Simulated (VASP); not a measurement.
# Germanene and its bilayer, part 3 of 5

Aim: relax germanene, place its levels against the vacuum, then find how two sheets stack and bind.

VASP 6.6.1, plane waves and PAW; the level of theory is named at each step.

So far. Step 6 (The slab in a field, field 0.1): Energy at zero smearing: -8.32247 eV.

## 7. With spin-orbit coupling

This step: PBE with D3(BJ), spin-orbit coupling; plane waves and PAW (Ge) (VASP 6.6.1).

For heavy elements spin-orbit coupling shifts the highest filled levels.

INCAR

```
SYSTEM = Ge
PREC = Normal
ENCUT = 350
EDIFF = 1E-06
NELM = 120
ISMEAR = 0
SIGMA = 0.03
LREAL = .FALSE.
ALGO = Fast
GGA = PE
IVDW = 12
LNONCOLLINEAR = .TRUE.
MAGMOM = 0 0 0 0 0 0
NBANDS = 20
GGA_COMPAT = .FALSE.
LASPH = .TRUE.
LSORBIT = .TRUE.
LWAVE = .FALSE.
LCHARG = .FALSE.
KPAR = 4
IDIPOL = 3
LDIPOL = .TRUE.
DIPOL = 0.5 0.5 0.5
```

POSCAR

```
Ge
1.0
    4.0367434961      0.0000000000      0.0000000000
   -2.0183717481      3.4959224162      0.0000000000
    0.0000000000      0.0000000000     22.0000000000
Ge
2
Direct
    0.3333333333      0.6666666667      0.4841343359
    0.6666666667      0.3333333333      0.5158656641
```

KPOINTS

```
Automatic mesh
0
Gamma
9 9 1
0 0 0
```

KPOINTS_OPT

```
Line mode
14
Line-mode
Reciprocal
  0.00000000   0.00000000   0.00000000 GAMMA
  0.50000000   0.00000000   0.00000000 M

  0.50000000   0.00000000   0.00000000 M
  0.33333333   0.33333333   0.00000000 K

  0.33333333   0.33333333   0.00000000 K
  0.00000000   0.00000000   0.00000000 GAMMA
```

PAW data sets: Ge (PBE family, release 64).

Run with:

```bash
$ mpirun -np 4 vasp_ncl
```

Log:

```text
[... set-up lines as in an earlier step ...]
 entering main loop
       N       E                     dE             d eps       ncg     rms          rms(c)
DAV:   1     0.388377854690E+02    0.38838E+02   -0.15071E+03   480   0.359E+02
DAV:   2    -0.328898159941E+01   -0.42127E+02   -0.38458E+02   736   0.790E+01
DAV:   3    -0.807391325357E+01   -0.47849E+01   -0.47298E+01   600   0.314E+01
DAV:   4    -0.819040486170E+01   -0.11649E+00   -0.11619E+00   720   0.607E+00
DAV:   5    -0.819292661827E+01   -0.25218E-02   -0.25194E-02   644   0.874E-01    0.273E+00
RMM:   6    -0.810048415815E+01    0.92442E-01   -0.41269E-02   567   0.947E-01    0.165E+00
RMM:   7    -0.803658710146E+01    0.63897E-01   -0.12033E-01   625   0.168E+00    0.225E-01
RMM:   8    -0.803651419358E+01    0.72908E-04   -0.65300E-03   650   0.556E-01    0.140E-01
RMM:   9    -0.803290888491E+01    0.36053E-02   -0.20362E-03   641   0.285E-01    0.587E-02
RMM:  10    -0.803292018068E+01   -0.11296E-04   -0.53961E-04   675   0.130E-01    0.436E-02
RMM:  11    -0.803345468303E+01   -0.53450E-03   -0.71974E-04   644   0.108E-01    0.293E-02
RMM:  12    -0.803385617031E+01   -0.40149E-03   -0.34054E-04   663   0.758E-02    0.223E-02
RMM:  13    -0.803460263124E+01   -0.74646E-03   -0.54674E-05   688   0.383E-02    0.962E-03
RMM:  14    -0.803474947126E+01   -0.14684E-03   -0.26536E-05   696   0.231E-02    0.975E-03
RMM:  15    -0.803497583573E+01   -0.22636E-03   -0.17340E-05   678   0.160E-02    0.362E-03
RMM:  16    -0.803506500491E+01   -0.89169E-04   -0.92462E-06   659   0.105E-02    0.209E-03
RMM:  17    -0.803508357588E+01   -0.18571E-04   -0.12427E-06   613   0.406E-03    0.919E-04
RMM:  18    -0.803512050383E+01   -0.36928E-04   -0.23575E-06   626   0.451E-03    0.423E-04
RMM:  19    -0.803512116712E+01   -0.66328E-06   -0.17874E-07   544   0.137E-03
   1 F= -.83414144E+01 E0= -.83410595E+01  d E =-.709755E-03  mag=    -0.0000     0.0000    -0.0000
 Start KPOINTS_OPT (optional k-point list driver)
k-point batch [1-12\42]
       N       E                     dE             ncg
DAV:   1    -0.284140180519E+03   -0.10917E+04      480
DAV:   2    -0.692246990476E+03   -0.40811E+03      768
DAV:   3    -0.750972758688E+03   -0.58726E+02      596
DAV:   4    -0.752336049104E+03   -0.13633E+01      696
DAV:   5    -0.752373668633E+03   -0.37620E-01      632
DAV:   6    -0.752375459223E+03   -0.17906E-02      672
DAV:   7    -0.752375538696E+03   -0.79473E-04      620
DAV:   8    -0.752375543767E+03   -0.50709E-05      676
DAV:   9    -0.752375544019E+03   -0.25149E-06      492
[...]
k-point batch [37-42\42]
       N       E                     dE             ncg
DAV:   1     0.741947498139E+03   -0.27395E+03      240
DAV:   2     0.564056883980E+03   -0.17789E+03      380
DAV:   3     0.535738190072E+03   -0.28319E+02      340
DAV:   4     0.535059146833E+03   -0.67904E+00      328
DAV:   5     0.535046423059E+03   -0.12724E-01      312
DAV:   6     0.535045805130E+03   -0.61793E-03      344
DAV:   7     0.535045782318E+03   -0.22812E-04      324
DAV:   8     0.535045781007E+03   -0.13105E-05      304
DAV:   9     0.535045780958E+03   -0.49208E-07      220
```

Elapsed: 51 s, on 4 MPI ranks of Intel Xeon Platinum 8259CL at 2.50GHz (Skylake/Cascade Lake), shared host; peak memory 1.8 GiB.

Parts of OUTCAR (step 7):

```text
   k-points           NKPTS =     12   k-points in BZ     NKDIM =     12   number of bands    NBANDS=     20

   NELECT =       8.0000    total number of electrons

 dipolmoment           0.000000      0.000000     -0.000000 electrons x Angstroem

 E-fermi :  -3.3100

 k-point     1 :       0.0000    0.0000    0.0000
  band No.  band energies     occupation
    ...
      4      -6.8354      1.00000
      5      -3.8299      1.00000
      6      -3.8299      1.00000
      7      -3.6353      1.00000
      8      -3.6353      1.00000
      9      -2.7481      0.00000
     10      -2.7481      0.00000
     11      -1.0239      0.00000
     12      -1.0239      0.00000
     13       0.5147      0.00000
    ...

 Edisp (eV)   -0.30629

  Total      -0.03639    -0.03639    -0.00604     0.00000    -0.00000     0.00000
  in kB      -0.18778    -0.18778    -0.03118     0.00000    -0.00000     0.00000
  external pressure =       -0.14 kB  Pullay stress =        0.00 kB

 POSITION                                       TOTAL-FORCE (eV/Angst)
 -----------------------------------------------------------------------------------
     -0.00000      2.33061     10.65096        -0.000000      0.000000      0.001134
      2.01837      1.16531     11.34904         0.000000     -0.000000     -0.001134
 -----------------------------------------------------------------------------------
    total drift:                               -0.000000      0.000000      0.000000

  FREE ENERGIE OF THE ION-ELECTRON SYSTEM (eV)
  ---------------------------------------------------
  free  energy   TOTEN  =        -8.3414144048 eV

  energy  without entropy=       -8.3407046499  energy(sigma->0) =       -8.34105953

 Spin-Orbit-Coupling matrix elements
 Ion:    1  E_soc:     -0.0131091
 Ion:    2  E_soc:     -0.0131091

[... 8 parts as in an earlier step ...]

[... 8 further parts left out ...]
```

LASPH is switched on together with spin-orbit coupling, so the change from the scalar run holds both.

Numbers from this step:

* electronic cycles: 19
* free energy (TOTEN): -8.341 eV
* energy at zero smearing: -8.341 eV
* Fermi energy: -3.31 eV
* metallic: no
* least gap on mesh and path: 0.02410 eV
* least direct gap on mesh and path: 0.0242 eV
* dipole moment: 0, 0, 0 e·Å

On-site spin-orbit energy by atom:

```
atom  on-site spin-orbit energy (eV)
 Ge1                         -0.0131
 Ge2                         -0.0131
```

The electronic bands at the labelled points (eV, zero at the valence-band top; v1 is the highest filled band, c1 the lowest empty one):

```
point     v4     v3     v2     v1    c1    c2    c3    c4
    Γ  -0.51  -0.51  -0.31  -0.31  0.57  0.57  2.30  2.30
    M  -1.95  -1.95  -1.15  -1.15  0.70  0.70  1.68  1.68
    K  -3.68  -3.68   0.00   0.00  0.02  0.02  4.39  4.39
    Γ  -0.51  -0.51  -0.31  -0.31  0.57  0.57  2.30  2.30
```

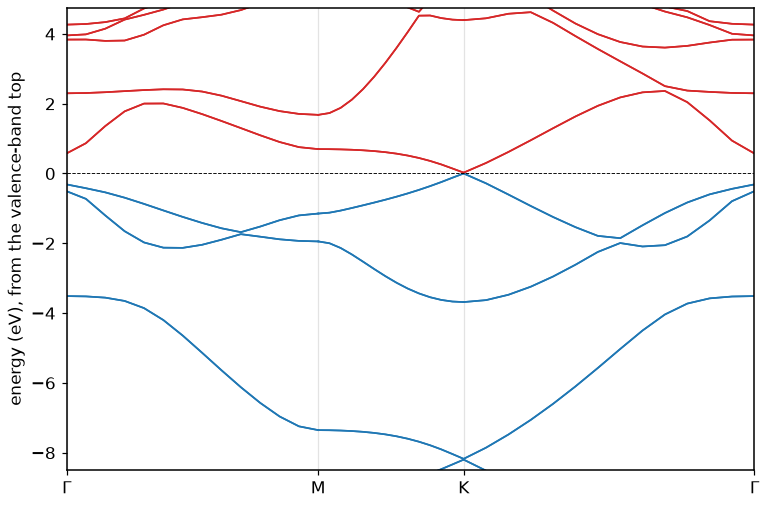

Electronic bands along the path; lines of filled and empty bands in two colours.

## 8. A rigid stacking

This step: PBE with D3(BJ); plane waves and PAW (Ge) (VASP 6.6.1).

System of this step: bilayer of germanene. The cell holds 4 atoms: 4 Ge. Cell: a = 4.037 Å, b = 4.037 Å, c = 21.496 Å, α = 90.0°, β = 90.0°, γ = 120.0°. upper sheet same orientation, shifted by (0.00, 0.00). Vacuum lies along c.

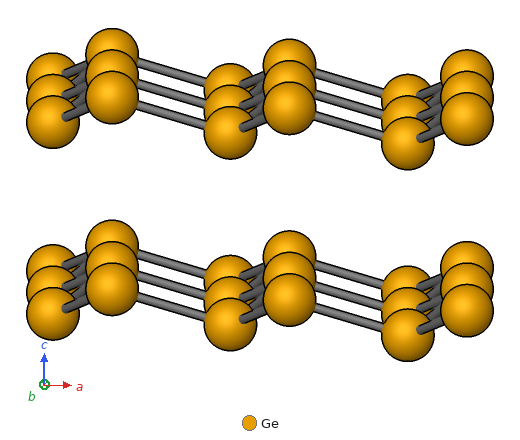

The cell of this step (germanium orange). 3×3×1 cells are drawn.

Two rigid sheets are set at a typed distance in several high-symmetry stackings, to find where to start. The upper sheet is shifted or turned in the plane and never flipped over.

INCAR

```
SYSTEM = Ge
PREC = Normal
ENCUT = 350
EDIFF = 1E-05
NELM = 120
ISMEAR = 0
SIGMA = 0.03
LREAL = .FALSE.
ALGO = Fast
GGA = PE
IVDW = 12
NBANDS = 14
LORBIT = 11
LWAVE = .FALSE.
LCHARG = .FALSE.
KPAR = 4
IDIPOL = 3
LDIPOL = .TRUE.
DIPOL = 0.5 0.5 0.5
```

POSCAR

```
Ge
1.0
    4.0367434961      0.0000000000      0.0000000000
   -2.0183717481      3.4959224162      0.0000000000
    0.0000000000      0.0000000000     21.4961784408
Ge
4
Direct
    0.3333333300      0.6666666700      0.3954191200
    0.6666666700      0.3333333300      0.4278941600
    0.3333333300      0.6666666700      0.5721058400
    0.6666666700      0.3333333300      0.6045808800
```

KPOINTS is that of step 7.

Run with:

```bash
$ mpirun -np 4 vasp_std
```

Log:

```text
[banner, memory and clock lines left out]
running    4 mpi-ranks, on    1 nodes
 distrk:  each k-point on    1 cores,    4 groups
 distr:  one band on    1 cores,    1 groups

 POSCAR found type information on POSCAR Ge
 POSCAR found :  1 types and       4 ions
 LDA part: xc-table for (Slater+PW92), standard interpolation
 POSCAR, INCAR and KPOINTS ok, starting setup
 FFT: planning ... GRIDC
 FFT: planning ... GRID_SOFT
 FFT: planning ... GRID
 WAVECAR not read
 entering main loop
       N       E                     dE             d eps       ncg     rms          rms(c)
DAV:   1     0.695229830631E+02    0.69523E+02   -0.37112E+03   336   0.571E+02
DAV:   2    -0.901461691937E+01   -0.78538E+02   -0.73934E+02   512   0.113E+02
DAV:   3    -0.161142308366E+02   -0.70996E+01   -0.69884E+01   420   0.400E+01
DAV:   4    -0.162793175203E+02   -0.16509E+00   -0.16475E+00   446   0.722E+00
DAV:   5    -0.162834677566E+02   -0.41502E-02   -0.41488E-02   468   0.112E+00    0.382E+00
RMM:   6    -0.161235833644E+02    0.15988E+00   -0.82428E-02   354   0.135E+00    0.229E+00
RMM:   7    -0.160345127145E+02    0.89071E-01   -0.21297E-01   398   0.225E+00    0.204E-01
RMM:   8    -0.160349180057E+02   -0.40529E-03   -0.14005E-02   405   0.743E-01    0.131E-01
RMM:   9    -0.160337428739E+02    0.11751E-02   -0.41831E-03   413   0.356E-01    0.376E-02
RMM:  10    -0.160338432682E+02   -0.10039E-03   -0.10917E-03   442   0.156E-01    0.294E-02
RMM:  11    -0.160342078066E+02   -0.36454E-03   -0.87556E-04   415   0.105E-01    0.197E-02
RMM:  12    -0.160343938584E+02   -0.18605E-03   -0.14054E-04   402   0.495E-02    0.110E-02
RMM:  13    -0.160348415076E+02   -0.44765E-03   -0.81941E-05   367   0.418E-02    0.656E-03
RMM:  14    -0.160348442156E+02   -0.27080E-05   -0.13811E-05   335   0.152E-02
   1 F= -.16932060E+02 E0= -.16931937E+02  d E =-.245265E-03
```

The job ended after 5.6 s (4 MPI ranks; peak memory 0.71 GiB; 20 s of CPU time).

From OUTCAR (step 8):

```text
   k-points           NKPTS =     12   k-points in BZ     NKDIM =     12   number of bands    NBANDS=     14

   ENCUT  =  350.0 eV  25.72 Ry    5.07 a.u.   6.16  6.16 32.79*2*pi/ulx,y,z

   NELECT =      16.0000    total number of electrons

 E-fermi :  -2.2861

 k-point     1 :       0.0000    0.0000    0.0000
  band No.  band energies     occupation
    ...
      4      -4.9814      2.00000
      5      -2.7762      2.00000
      6      -2.7762      2.00000
      7      -2.5129      2.00000
      8      -2.5129      2.00000
      9      -1.7143      0.00000
     10      -1.6986      0.00000
     11       0.1209      0.00000
     12       1.5007      0.00000
     13       1.5016      0.00000
    ...

 Edisp (eV)   -0.89722

  Total       0.41345     0.41345    -0.92421    -0.00000     0.00000     0.00000
  in kB       2.18365     2.18365    -4.88123    -0.00000     0.00000     0.00000
  external pressure =       -0.17 kB  Pullay stress =        0.00 kB

 POSITION                                       TOTAL-FORCE (eV/Angst)
 -----------------------------------------------------------------------------------
     -0.00000      2.33061      8.50000         0.000000     -0.000000     -0.113963
      2.01837      1.16531      9.19809         0.000000      0.000000      0.460305
     -0.00000      2.33061     12.29809        -0.000000     -0.000000     -0.460305
      2.01837      1.16531     12.99618         0.000000      0.000000      0.113963
 -----------------------------------------------------------------------------------
    total drift:                                0.000000     -0.000000     -0.000000

  FREE ENERGIE OF THE ION-ELECTRON SYSTEM (eV)
  ---------------------------------------------------
  free  energy   TOTEN  =       -16.9320598019 eV

  energy  without entropy=      -16.9318145374  energy(sigma->0) =      -16.93193717

 vacuum level on the upper side and lower side of the slab         1.993         1.993

[... 2 parts as in an earlier step ...]

[... 14 further parts left out ...]
```

The gap is read on the k-mesh alone, so it is an upper bound where the band edges lie off the mesh.

Numbers from this step:

```
electronic cycles              : 14
electrons                      : 16
free energy (TOTEN)            : -16.93 eV
energy at zero smearing        : -16.93 eV
Fermi energy                   : -2.286 eV
gap on the k-mesh              : 0.09800 eV
least direct gap on the k-mesh : 0.1631 eV
```

Force by atom:

```
atom  x (eV/Å)  y (eV/Å)  z (eV/Å)   size
 Ge1     0.000     0.000    -0.114  0.114
 Ge2     0.000     0.000     0.460  0.460
 Ge3     0.000     0.000    -0.460  0.460
 Ge4     0.000     0.000     0.114  0.114
```

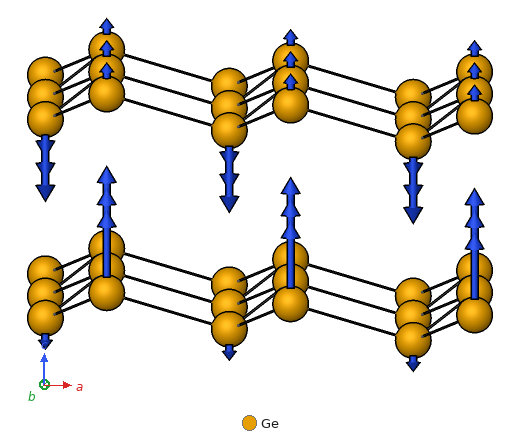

Force as arrows, the longest 0.460 eV/Å. 3×3×1 cells are drawn.

Energy at zero smearing: -16.93194 eV.

## 9. A rigid stacking

INCAR is that of step 8.

POSCAR: that of step 8 with these lines changed.

```diff
@@ -10,3 +10,3 @@
     0.6666666700      0.3333333300      0.4278941600
-    0.3333333300      0.6666666700      0.5721058400
-    0.6666666700      0.3333333300      0.6045808800
+    0.6666666700      0.3333333300      0.5721058400
+    0.0000000000      1.0000000000      0.6045808800
```

KPOINTS is that of step 8.

Run with:

```bash
$ mpirun -np 4 vasp_std
```

Log:

```text
[... set-up lines as in an earlier step ...]
 entering main loop
       N       E                     dE             d eps       ncg     rms          rms(c)
DAV:   1     0.693346847926E+02    0.69335E+02   -0.37147E+03   336   0.571E+02
DAV:   2    -0.935840564960E+01   -0.78693E+02   -0.74106E+02   516   0.114E+02
DAV:   3    -0.164448081284E+02   -0.70864E+01   -0.69747E+01   444   0.397E+01
DAV:   4    -0.166037217719E+02   -0.15891E+00   -0.15858E+00   464   0.722E+00
[...]
RMM:  17    -0.163599724326E+02   -0.11959E-04   -0.58426E-07   197   0.408E-03    0.389E-04
RMM:  18    -0.163599875858E+02   -0.15153E-04   -0.13163E-06   211   0.462E-03    0.369E-04
RMM:  19    -0.163599894497E+02   -0.18639E-05   -0.13278E-07   142   0.344E-03
   1 F= -.17240222E+02 E0= -.17239804E+02  d E =-.835836E-03
```

The job ended after 6.8 s (4 MPI ranks; peak memory 0.71 GiB; 25 s of CPU time).

OUTCAR, selected parts (step 9):

```text
 Edisp (eV)   -0.88023

  Total       0.43137     0.43137    -1.00702    -0.00000    -0.00000    -0.00000
  in kB       2.27827     2.27827    -5.31858    -0.00000    -0.00000    -0.00000
  external pressure =       -0.25 kB  Pullay stress =        0.00 kB

 POSITION                                       TOTAL-FORCE (eV/Angst)
 -----------------------------------------------------------------------------------
     -0.00000      2.33061      8.50000         0.000000     -0.000000     -0.107443
      2.01837      1.16531      9.19809         0.000000     -0.000000      0.474998
      2.01837      1.16531     12.29809        -0.000000      0.000000     -0.474998
      0.00000      0.00000     12.99618        -0.000000      0.000000      0.107443
 -----------------------------------------------------------------------------------
    total drift:                               -0.000002      0.000001      0.000001

  FREE ENERGIE OF THE ION-ELECTRON SYSTEM (eV)
  ---------------------------------------------------
  free  energy   TOTEN  =       -17.2402219634 eV

  energy  without entropy=      -17.2393861270  energy(sigma->0) =      -17.23980405

[... 2 parts as in an earlier step ...]

[... 1 further part left out ...]
[key lines of the parts left out:]
E-fermi :  -2.1907
```

Energy at zero smearing: -17.23980 eV.

## 10. A rigid stacking

INCAR is that of step 9.

POSCAR: that of step 9 with these lines changed.

```diff
@@ -10,3 +10,3 @@
     0.6666666700      0.3333333300      0.4278941600
-    0.6666666700      0.3333333300      0.5721058400
-    0.0000000000      1.0000000000      0.6045808800
+    1.0000000000      0.0000000000      0.5721058400
+    0.3333333300      0.6666666700      0.6045808800
```

KPOINTS is that of step 9.

Run with:

```bash
$ mpirun -np 4 vasp_std
```

Log:

```text
[... set-up lines as in an earlier step ...]
 entering main loop
       N       E                     dE             d eps       ncg     rms          rms(c)
DAV:   1     0.702401389563E+02    0.70240E+02   -0.37070E+03   336   0.571E+02
DAV:   2    -0.888813116585E+01   -0.79128E+02   -0.73442E+02   494   0.113E+02
DAV:   3    -0.161494907631E+02   -0.72614E+01   -0.71444E+01   456   0.403E+01
DAV:   4    -0.163272238991E+02   -0.17773E+00   -0.17742E+00   444   0.746E+00
[...]
RMM:  14    -0.160663554772E+02   -0.46615E-04   -0.14329E-05   334   0.152E-02    0.229E-03
RMM:  15    -0.160663907532E+02   -0.35276E-04   -0.89234E-06   328   0.103E-02    0.115E-03
RMM:  16    -0.160663989470E+02   -0.81937E-05   -0.19398E-06   230   0.550E-03
   1 F= -.16970750E+02 E0= -.16970332E+02  d E =-.835836E-03
```

Run time: 6 s. Hardware: 4 MPI ranks; peak memory 0.73 GiB.

Parts of OUTCAR (step 10):

```text
 Edisp (eV)   -0.90435

  Total      -0.21148    -0.21148    -0.21847     0.00000     0.00000    -0.00000
  in kB      -1.11693    -1.11693    -1.15385     0.00000     0.00000    -0.00000
  external pressure =       -1.13 kB  Pullay stress =        0.00 kB

 POSITION                                       TOTAL-FORCE (eV/Angst)
 -----------------------------------------------------------------------------------
     -0.00000      2.33061      8.50000         0.000000      0.000000     -0.062315
      2.01837      1.16531      9.19809         0.000000     -0.000000      0.156425
      0.00000      0.00000     12.29809         0.000000      0.000000     -0.156425
     -0.00000      2.33061     12.99618        -0.000000      0.000000      0.062315
 -----------------------------------------------------------------------------------
    total drift:                                0.000002     -0.000001     -0.000001

  FREE ENERGIE OF THE ION-ELECTRON SYSTEM (eV)
  ---------------------------------------------------
  free  energy   TOTEN  =       -16.9707498192 eV

  energy  without entropy=      -16.9699139827  energy(sigma->0) =      -16.97033190

[... 2 parts as in an earlier step ...]

[... 1 further part left out ...]
[key lines of the parts left out:]
E-fermi :  -2.2342
```

Energy at zero smearing: -16.97033 eV.

## 11. A rigid stacking

INCAR is that of step 10.

POSCAR: that of step 10 with these lines changed.

```diff
@@ -10,3 +10,3 @@
     0.6666666700      0.3333333300      0.4278941600
-    1.0000000000      0.0000000000      0.5721058400
+    0.6666666700      0.3333333300      0.5721058400
     0.3333333300      0.6666666700      0.6045808800
```

KPOINTS is that of step 10.

Run with:

```bash
$ mpirun -np 4 vasp_std
```

Log:

```text
[... set-up lines as in an earlier step ...]
 entering main loop
       N       E                     dE             d eps       ncg     rms          rms(c)
DAV:   1     0.699583314286E+02    0.69958E+02   -0.37158E+03   336   0.571E+02
DAV:   2    -0.902315812027E+01   -0.78981E+02   -0.74318E+02   506   0.114E+02
DAV:   3    -0.162017289913E+02   -0.71786E+01   -0.70616E+01   450   0.402E+01
DAV:   4    -0.163729327205E+02   -0.17120E+00   -0.17074E+00   470   0.731E+00
[...]
RMM:  17    -0.161335482464E+02   -0.11287E-04   -0.39673E-07   180   0.388E-03    0.361E-04
RMM:  18    -0.161335595578E+02   -0.11311E-04   -0.82747E-07   188   0.431E-03    0.343E-04
RMM:  19    -0.161335633353E+02   -0.37775E-05   -0.24932E-07   163   0.358E-03
   1 F= -.17013247E+02 E0= -.17013022E+02  d E =-.448696E-03
```

Run time: 6.8 s. Hardware: 4 MPI ranks; peak memory 0.72 GiB; 25 s of CPU time.

From OUTCAR (step 11):

```text
 Edisp (eV)   -0.87968

  Total       0.41711     0.41711    -0.74820    -0.00000    -0.00000    -0.00000
  in kB       2.20296     2.20296    -3.95163    -0.00000    -0.00000    -0.00000
  external pressure =        0.15 kB  Pullay stress =        0.00 kB

 POSITION                                       TOTAL-FORCE (eV/Angst)
 -----------------------------------------------------------------------------------
     -0.00000      2.33061      8.50000         0.000000      0.000000     -0.156890
      2.01837      1.16531      9.19809        -0.000000      0.000000      0.463328
      2.01837      1.16531     12.29809         0.000000      0.000000     -0.463328
     -0.00000      2.33061     12.99618         0.000000      0.000000      0.156890
 -----------------------------------------------------------------------------------
    total drift:                               -0.000000      0.000000     -0.000000

  FREE ENERGIE OF THE ION-ELECTRON SYSTEM (eV)
  ---------------------------------------------------
  free  energy   TOTEN  =       -17.0132466896 eV

  energy  without entropy=      -17.0127979933  energy(sigma->0) =      -17.01302234

[... 2 parts as in an earlier step ...]

[... 1 further part left out ...]
[key lines of the parts left out:]
E-fermi :  -2.2950
```

Energy at zero smearing: -17.01302 eV.

(Continued in part 4 of 5.)

[Lines on the potential files, build, host, timing and source positions are cut from VASP's logs without a mark.]

[Logs are printed without paths, hosts, clocks, repeated set-up lines and the standing remarks that a program may print on its own settings, such as how far it seeks lower states.]

[Hosts, paths, dates, database ids (printed as entryN), source tags and the programs' standing remarks are cut or masked in the printed files.]

[Runs that stopped without an error message from VASP are left out.]

[In band tables of VASP the shares of atoms and orbitals are scaled to a sum of 1 inside the atoms' spheres.]
